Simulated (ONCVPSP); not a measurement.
## Cm: pseudopotential generation

System: curium (Cm, Z = 96), core [Xe] 4f14 5d10, reference valence 5f7 6s2 6p6 6d1 7s1 7p1, valence charge 18.
Method: ONCV potential, BLYP, scalar-relativistic, made with ONCVPSP 4.0.1.

## Key numbers

- outcome: generated, with a ghost state
- cutoffs needed: 67 Ha and 78 Ha (the cutoffs at which the residual kinetic energy of the hardest occupied pseudo-wave falls to 1 and 0.1 mHa per electron)
- ghost test: GHOST(-) flagged for s at -269.1 eV, p at -97.3 eV, d at -223.7 eV; no localised positive-energy state flagged
- configuration tests: 2 of 4 tests not solved
- rms error of d²Exc/dni dnj: 3.71 mHa without and 1.06 mHa with the model core
- largest excitation error among the tests solved: +2.7 meV (all-electron minus pseudo) for 5f7 6s2 6p6 6d1 7s2 7p0
- range over which the phases arctan(r R′/R) at the test radius agree within 0.05 rad (a looser test near the poles than one of phase shifts): s: up to about 2.3 Ha; d: between about -0.2 and 0.0 Ha; f: up to about 2.6 Ha; p: not judged, the stored energies step over a narrow level
- hardware: 1 CPU thread, shared host
- wall time: 5.5 s

## Notes

The potential has a bound ghost state, so it can't be used as it stands. Warnings of the program, in the generation or the tests: psatom: WARNING lschvkbb convergence error n,l,iter= 3 2 44; psatom: WARNING lschvkbb convergence error n,l,iter= 3 2 45.

## Input
```
# ATOM AND REFERENCE CONFIGURATION
# atsym  z   nc   nv     iexc    psfile
  Cm 96.00   13    6  -106131      upf
#
#   n    l    f
    1    0    2.00
    2    0    2.00
    2    1    6.00
    3    0    2.00
    3    1    6.00
    3    2   10.00
    4    0    2.00
    4    1    6.00
    4    2   10.00
    4    3   14.00
    5    0    2.00
    5    1    6.00
    5    2   10.00
    5    3    7.00
    6    0    2.00
    6    1    6.00
    6    2    1.00
    7    0    1.00
    7    1    1.00
#
# PSEUDOPOTENTIAL AND OPTIMIZATION
# lmax
    3
#
#   l,   rc,      ep,       ncon, nbas, qcut
    0    2.80    0.00    3    8    6.30
    1    3.46    0.00    4    9    4.70
    2    4.10    0.00    3    8    3.90
    3    1.60    0.00    4    8   14.90
#
# LOCAL POTENTIAL
# lloc, lpopt,  rc(5),   dvloc0
    3    5    1.60    0.00
#
# VANDERBILT-KLEINMAN-BYLANDER PROJECTORs
# l, nproj, debl
    0    2    3.70
    1    2    2.40
    2    2    3.40
    3    0    0.80
#
# MODEL CORE CHARGE
# icmod, fcfact, rcfact
    1    0.55    0.00
#
# LOG DERIVATIVE ANALYSIS
# epsh1, epsh2, depsh
   -4.00    5.00    0.02
#
# OUTPUT GRID
# rlmax, drl
    6.00    0.01
#
# TEST CONFIGURATIONS
# ncnf
    4
# nvcnf
#   n    l    f
    6
    5    3    7.00
    6    0    2.00
    6    1    6.00
    6    2    1.00
    7    0    2.00
    7    1    0.00
#
    6
    5    3    7.00
    6    0    2.00
    6    1    6.00
    6    2    1.00
    7    0    1.00
    7    1    0.00
#
    6
    5    3    7.00
    6    0    2.00
    6    1    6.00
    6    2    1.00
    7    0    0.00
    7    1    0.00
#
    6
    5    3    6.00
    6    0    2.00
    6    1    6.00
    6    2    2.00
    7    0    1.00
    7    1    0.00
#
```

Run as:
```bash
oncvpsp.x < Cm.dat > Cm.out
```

## Output (extracts)
```
ONCVPSP  (Optimized Norm-Conservinng Vanderbilt PSeudopotential)
scalar-relativistic version 4.0.1

#   n    l    f        energy (Ha)
    1    0    2.00    -4.7405797E+03
    2    0    2.00    -9.0122964E+02
    2    1    6.00    -7.3602631E+02
    3    0    2.00    -2.3078170E+02
    3    1    6.00    -1.8543436E+02
    3    2   10.00    -1.4889805E+02
    4    0    2.00    -6.0396824E+01
    4    1    6.00    -4.5625879E+01
    4    2   10.00    -3.1733330E+01
    4    3   14.00    -1.7331671E+01
    5    0    2.00    -1.3807810E+01
    5    1    6.00    -9.1427312E+00
    5    2   10.00    -4.4950621E+00
    5    3    7.00    -2.9782908E-01
    6    0    2.00    -2.1104292E+00
    6    1    6.00    -1.0030151E+00
    6    2    1.00    -1.1334374E-01
    7    0    1.00    -1.9903359E-01
    7    1    1.00    -6.1144477E-02

Reference configufation results
  iterations    37
  all-electron total energy (Ha)   -3.12268660D+04

Begin loop to  construct optimized pseudo wave functions
and semi-local pseudopoentials for all angular momenta

Calculating optimized projector #   1

 for l=   0

    Fraction of norm inside rc  0.995599
    Optimizing pswf for qcut=   6.30 a_B^-1,  ecut=  19.86 Ha
    Residual kinetic energy error=  3.12D-10 Ha

    Energy error per electron        Cutoff
         Ha          eV             Ha
         0.01000     0.27211        6.14
         0.00100     0.02721        9.58
         0.00010     0.00272       12.09
         0.00001     0.00027       14.03

Calculating optimized projector #   2

 for l=   0

    Fraction of norm inside rc  0.239264
    Optimizing pswf for qcut=   6.30 a_B^-1,  ecut=  19.86 Ha
    Residual kinetic energy error=  5.23D-10 Ha

    Energy error per electron        Cutoff
         Ha          eV             Ha
         0.01000     0.27211        3.02
         0.00100     0.02721        9.01
         0.00010     0.00272       11.86
         0.00001     0.00027       14.01

Calculating optimized projector #   1

 for l=   1

    Fraction of norm inside rc  0.992221
    Optimizing pswf for qcut=   4.70 a_B^-1,  ecut=  11.03 Ha
    Residual kinetic energy error=  3.41D-09 Ha

    Energy error per electron        Cutoff
         Ha          eV             Ha
         0.01000     0.27211        4.61
         0.00100     0.02721        6.09
         0.00010     0.00272        7.29
         0.00001     0.00027        8.38

Calculating optimized projector #   2

 for l=   1

    Fraction of norm inside rc  0.121454
    Optimizing pswf for qcut=   4.70 a_B^-1,  ecut=  11.03 Ha
    Residual kinetic energy error=  7.17D-10 Ha

    Energy error per electron        Cutoff
         Ha          eV             Ha
         0.01000     0.27211        3.02
         0.00100     0.02721        4.67
         0.00010     0.00272        6.08
         0.00001     0.00027        7.19

   Wellstate for l =  2  n = 11
     eigenvalue =   3.2867
     asymptotic potential =   3.7867
     half-point radius =  6.8128

Calculating optimized projector #   1

 for l=   2

    Fraction of norm inside rc  0.821450
    Optimizing pswf for qcut=   3.90 a_B^-1,  ecut=   7.61 Ha
    Residual kinetic energy error=  4.02D-08 Ha

    Energy error per electron        Cutoff
         Ha          eV             Ha
         0.01000     0.27211        3.40
         0.00100     0.02721        4.57
         0.00010     0.00272        5.42
         0.00001     0.00027        6.27

Calculating optimized projector #   2

 for l=   2

    Fraction of norm inside rc  0.205622
    Optimizing pswf for qcut=   3.90 a_B^-1,  ecut=   7.61 Ha
    Residual kinetic energy error=  4.72D-05 Ha

    Energy error per electron        Cutoff
         Ha          eV             Ha
         0.01000     0.27211        5.26
         0.00100     0.02721        5.84
         0.00010     0.00272        7.23
         0.00001     0.00027       22.22

Calculating optimized projector #   1

 for l=   3

    Fraction of norm inside rc  0.796987
    Optimizing pswf for qcut=  14.90 a_B^-1,  ecut= 111.04 Ha
    Residual kinetic energy error=  8.19D-09 Ha

    Energy error per electron        Cutoff
         Ha          eV             Ha
         0.01000     0.27211       54.22
         0.00100     0.02721       67.13
         0.00010     0.00272       78.10
         0.00001     0.00027       87.54

Construct Vanderbilt / Kleinmman-Bylander projectors

B matrix Hermiticity error, ll=   0
   1   2    2.2302E-04

  Orthonormal projector coefficients  1.7375E+01  1.1210E+00

B matrix Hermiticity error, ll=   1
   1   2    5.2887E-05

  Orthonormal projector coefficients  1.1662E+01  5.7242E-01

B matrix Hermiticity error, ll=   2
   1   2    1.6403E-04

  Orthonormal projector coefficients -5.5063E+00  3.4425E+00

Model core correction analysis
  based on d2Exc/dn_idn_j

d2excae - all-electron derivatives

   -1.518399D-02   -1.467645D-02   -1.108107D-02   -4.208125D-03
   -2.182793D-03   -6.918595D-04
   -1.467634D-02   -2.080629D-02   -1.670421D-02   -5.010158D-03
   -1.791992D-03   -7.411143D-04
   -1.108095D-02   -1.670416D-02   -1.855057D-02   -9.562870D-03
   -3.960145D-03   -1.075598D-03
   -4.207406D-03   -5.010007D-03   -9.561532D-03   -1.364372D-02
   -1.204747D-02   -3.997982D-03
   -2.181365D-03   -1.791758D-03   -3.957341D-03   -1.204026D-02
   -1.434739D-02   -5.608806D-03
   -6.901381D-04   -7.410040D-04   -1.072908D-03   -3.964390D-03
   -5.557996D-03   -2.713151D-03

d2excps - pseudofunction derivatives with no core correction

   -2.827534D-02   -2.501604D-02   -1.684185D-02   -4.599149D-03
   -3.030705D-03   -1.041390D-03
   -2.501590D-02   -2.651300D-02   -1.844528D-02   -4.976034D-03
   -2.438833D-03   -8.660794D-04
   -1.684190D-02   -1.844524D-02   -1.928602D-02   -9.607489D-03
   -4.179045D-03   -1.129289D-03
   -4.598417D-03   -4.975866D-03   -9.606127D-03   -1.460814D-02
   -1.251784D-02   -4.065663D-03
   -3.029334D-03   -2.438393D-03   -4.176246D-03   -1.251067D-02
   -1.440208D-02   -5.596625D-03
   -1.039688D-03   -8.659728D-04   -1.126605D-03   -4.032125D-03
   -5.545813D-03   -2.699980D-03

rms 2nd derivative error    3.708441E-03

Polynomial model core charge

d2excps - pseudofunction derivatives with core correction

   -1.629635D-02   -1.556313D-02   -1.276386D-02   -4.331762D-03
   -2.179039D-03   -7.717441D-04
   -1.556310D-02   -1.647277D-02   -1.457839D-02   -4.653542D-03
   -1.556907D-03   -6.229806D-04
   -1.276378D-02   -1.457831D-02   -1.692491D-02   -9.260995D-03
   -3.909878D-03   -1.003260D-03
   -4.331029D-03   -4.653357D-03   -9.259606D-03   -1.447596D-02
   -1.248457D-02   -4.053227D-03
   -2.177613D-03   -1.556668D-03   -3.907075D-03   -1.247740D-02
   -1.429837D-02   -5.576222D-03
   -7.700250D-04   -6.228650D-04   -1.000571D-03   -4.019684D-03
   -5.525405D-03   -2.691757D-03

rms 2nd derivative error    1.062674E-03

Pseudoatom total energy  -97.705721

Diagnostic tests using Vanderbilt-Kleinman-Bylander pseudopotentials
  1 or more projectors used as specified by nproj input data

   l    rcore       rmatch      e in        delta e   norm test  slope test

   0   2.8044276   2.8895761  -2.1104292   0.0000006   1.0001909   1.0001724
   0   2.8044276   2.8895761  -0.1990336   0.0000004   1.0000209   1.0000030

   1   3.4783361   3.5839459  -1.0030151   0.0000005   1.0001188   1.0001123
   1   3.4783361   3.5839459  -0.0611445   0.0000002   1.0000100   1.0000073

   2   4.1125861   4.2374531  -0.1133437  -0.0000016   0.9998412   0.9998334
   2   4.1125861   4.2374531   3.2866563   0.0000408   1.0001618   1.0001618

   3   1.6078000   1.6566163  -0.2978291   0.0000005   1.0000011   1.0000013

 Testing for bound ghosts
   n   l    E NL Schr. Eq   E Basis Diag.   E Cutoff

       0                       -9.889014     33.92  WARNING - GHOST(-)
   1   0       -2.110429       -2.110218     33.92
   2   0       -0.199033       -0.196314     33.92

       1                       -3.576878     32.97  WARNING - GHOST(-)
   2   1       -1.003015       -1.002936     32.97
   3   1       -0.061144       -0.054319     32.97

       2                       -8.222215     20.41  WARNING - GHOST(-)
   3   2       -0.113345       -0.113254     20.41

 Testing for highly-localized positive-energy ghosts
       l    <radius>/rc     E Basis Diag.   E Cutoff

Test configuration 0

   n   l     f        eae           eps        diff
   1   0  2.0000-4740.57972359
   2   0  2.0000 -901.22963851
   2   1  6.0000 -736.02630541
   3   0  2.0000 -230.78170094
   3   1  6.0000 -185.43435988
   3   2 10.0000 -148.89804563
   4   0  2.0000  -60.39682388
   4   1  6.0000  -45.62587855
   4   2 10.0000  -31.73332988
   4   3 14.0000  -17.33167079
   5   0  2.0000  -13.80781041
   5   1  6.0000   -9.14273125
   5   2 10.0000   -4.49506208
   5   3  7.0000   -0.29782908   -0.29782855    5.27D-07
   6   0  2.0000   -2.11042919   -2.11042854    6.45D-07
   6   1  6.0000   -1.00301513   -1.00301463    5.06D-07
   6   2  1.0000   -0.11334374   -0.11334536   -1.62D-06
   7   0  1.0000   -0.19903359   -0.19903323    3.64D-07
   7   1  1.0000   -0.06114448   -0.06114423    2.50D-07

    Total energies and differences
      AE_ref= -3.12268660D+04  AE_tst= -3.12268660D+04  dif=  0.00D+00
      PS_ref= -9.77057206D+01  PS_tst= -9.77057206D+01  dif= -1.55D-11
      PSP excitation error=  1.55D-11

Test configuration 1

   n   l     f        eae           eps        diff
   1   0  2.0000-4740.52163425
   2   0  2.0000 -901.17210723
   2   1  6.0000 -735.96879126
   3   0  2.0000 -230.72433532
   3   1  6.0000 -185.37699636
   3   2 10.0000 -148.84069360
   4   0  2.0000  -60.33934675
   4   1  6.0000  -45.56839840
   4   2 10.0000  -31.67585940
   4   3 14.0000  -17.27422472
   5   0  2.0000  -13.75031115
   5   1  6.0000   -9.08520032
   5   2 10.0000   -4.43750019
   5   3  7.0000   -0.24042777   -0.24029822    1.30D-04
   6   0  2.0000   -2.05237203   -2.05236395    8.08D-06
   6   1  6.0000   -0.94557527   -0.94613501   -5.60D-04
   6   2  1.0000   -0.06877287   -0.06934036   -5.67D-04
   7   0  2.0000   -0.16210341   -0.16222208   -1.19D-04

    Total energies and differences
      AE_ref= -3.12268660D+04  AE_tst= -3.12269972D+04  dif= -1.31D-01
      PS_ref= -9.77057206D+01  PS_tst= -9.78370647D+01  dif= -1.31D-01
      PSP excitation error=  9.96D-05

Test configuration 2

   n   l     f        eae           eps        diff
   1   0  2.0000-4740.76021983
   2   0  2.0000 -901.40968126
   2   1  6.0000 -736.20637294
   3   0  2.0000 -230.96154223
   3   1  6.0000 -185.61420331
   3   2 10.0000 -149.07787592
   4   0  2.0000  -60.57664940
   4   1  6.0000  -45.80570352
   4   2 10.0000  -31.91314629
   4   3 14.0000  -17.51147356
   5   0  2.0000  -13.98756604
   5   1  6.0000   -9.32250275
   5   2 10.0000   -4.67483947
   5   3  7.0000   -0.47746434   -0.47749491   -3.06D-05
   6   0  2.0000   -2.29011678   -2.29010200    1.48D-05
   6   1  6.0000   -1.18267074   -1.18244782    2.23D-04
   6   2  1.0000   -0.28521670   -0.28497279    2.44D-04
   7   0  1.0000   -0.36379628   -0.36361337    1.83D-04

    Total energies and differences
      AE_ref= -3.12268660D+04  AE_tst= -3.12267369D+04  dif=  1.29D-01
      PS_ref= -9.77057206D+01  PS_tst= -9.75765837D+01  dif=  1.29D-01
      PSP excitation error= -4.38D-05

Test configuration 3

psatom: WARNING lschvkbb convergence error n,l,iter=   3   2  45
ea(ii),et,emin,emax -4.493514E-01 -4.591037E-01 -4.591037E-01 -4.591037E-01
run_config: WARNING for fully non-local PS atom, stg. 1
 WARNING no output for configuration 4

Test configuration 4

psatom: WARNING lschvkbb convergence error n,l,iter=   3   2  44
ea(ii),et,emin,emax -2.777482E-01 -2.825628E-01 -2.825628E-01 -2.825628E-01
run_config: WARNING for fully non-local PS atom, stg. 1
 WARNING no output for configuration 5
```

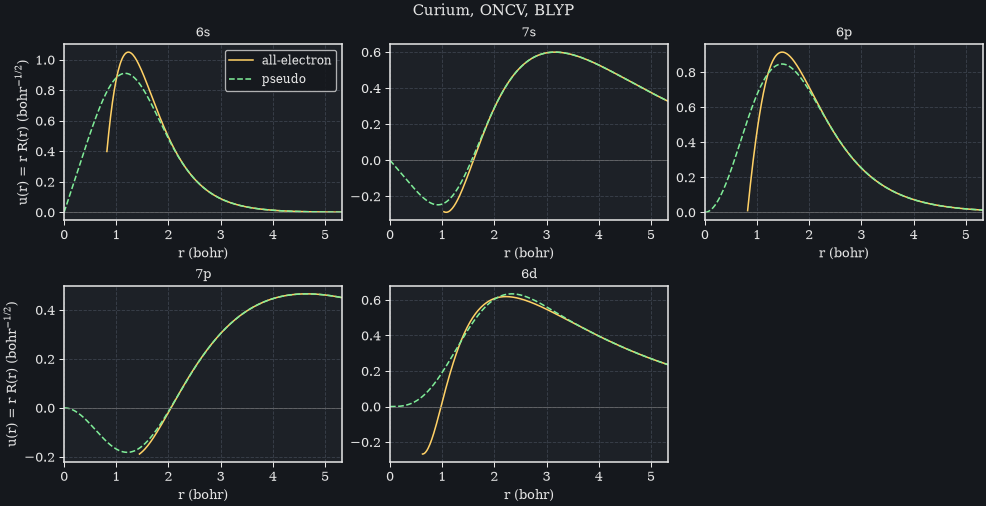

*All-electron valence functions (solid) with their pseudo partners (dashed). The innermost oscillations of some all-electron curves aren't drawn. Reference configuration 5f7 6s2 6p6 6d1 7s1 7p1.*

- Matching radii: 6s at 2.80 bohr; 7s at 2.80 bohr; 6p at 3.46 bohr; 7p at 3.46 bohr; 6d at 4.10 bohr. The curves merge smoothly, so the plot gives these only roughly.
- Nodes of the pseudo-waves: 6s has no node; 7s has a node at about 1.6 bohr; 6p has no node; 7p has a node at about 2.0 bohr; 6d has no node. A node in 7s and 7p is expected, since a lower shell of the same l is also in the valence and the two must stay orthogonal. The potential isn't sound: its ghost test gives GHOST(-) flagged for s at -269.1 eV, p at -97.3 eV, d at -223.7 eV; no localised positive-energy state flagged.

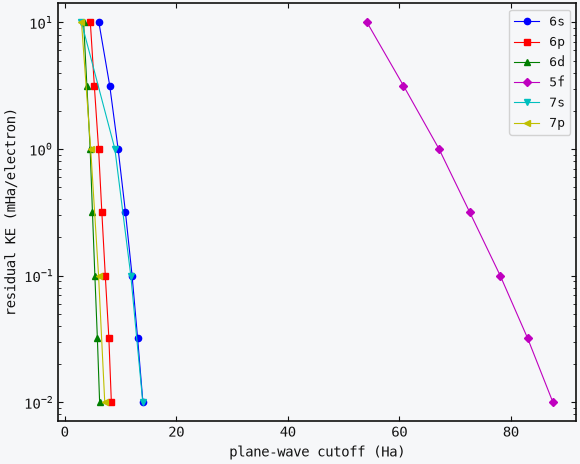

*Residual kinetic energy of the pseudo-waves (the first of each channel, and further valence shells) beyond the plane-wave cutoff, as the generator prints it.*

- Cutoffs for 1 mHa per electron: 5f: 67 Ha; 6s: 9.6 Ha; 7s: 9.0 Ha; 6p: 6.1 Ha; 7p: 4.7 Ha; 6d: 4.6 Ha.
- Cutoffs for the occupied states: 67 Ha for 1 mHa and 78 Ha for 0.1 mHa per electron. The first is set by 5f.
- Hardest wave at 1 mHa per electron: 5f, with rc = 1.60 bohr and qcut = 14.9 1/bohr. The optimisation minimises, but can't always remove, the kinetic energy above qcut²/2 = 111.0 Ha, and a larger rc would as a rule soften the wave at some cost in transferability.

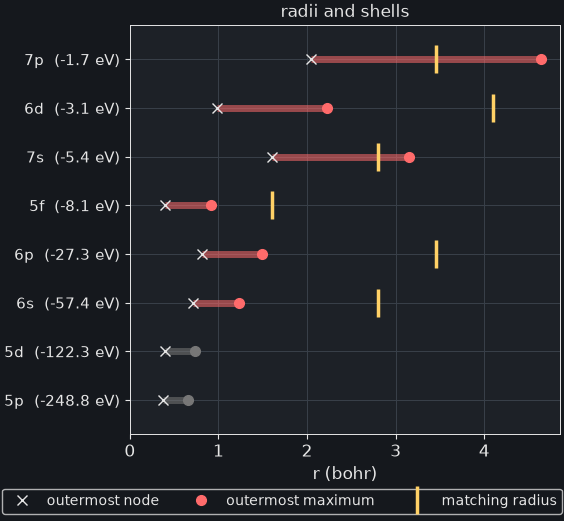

*Outer shells of the all-electron reference atom: each bar runs from the outermost node (or the nucleus) to the outermost maximum of u(r); the tick is the radius chosen for the pseudo-wave. Shells without a tick have no pseudo-wave of their own. Levels, nodes and maxima are from ld1.x, scalar-relativistic.*

- Radii against the shells: 6s: 2.80 bohr, outside the maximum; 6p: 3.46 bohr, outside the maximum; 5f: 1.60 bohr, outside the maximum; 7s: 2.80 bohr, between node and maximum; 6d: 4.10 bohr, outside the maximum; 7p: 3.46 bohr, between node and maximum.
